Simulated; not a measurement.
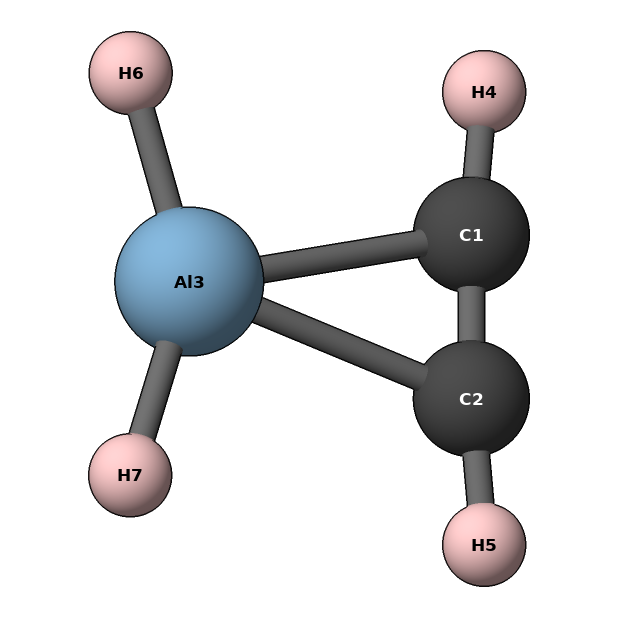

The questions are on Mulliken charges. State: charge +1, singlet. Computed geometry: PBE0-D4/def2-TZVP optimisation. No frequency run is at hand to confirm it as a minimum. Level of theory: RKS PBE0-D4/def2-TZVP.

List the Mulliken charges.

```json
{"atom": "C1", "value (e)": "−0.06"}
{"atom": "C2", "value (e)": "−0.06"}
{"atom": "Al3", "value (e)": "0.51"}
{"atom": "H4", "value (e)": "0.27"}
{"atom": "H5", "value (e)": "0.27"}
{"atom": "H6", "value (e)": "0.03"}
{"atom": "H7", "value (e)": "0.03"}
```

Mulliken values depend strongly on the basis set and can even reverse the polarity of a bond.

Run time: the PBE0-D4/def2-TZVP relaxation behind this (7 atoms in its input) took 13 s of wall time on 2 threads of Arm Neoverse V1. The host was shared with other jobs. The program was a development build.
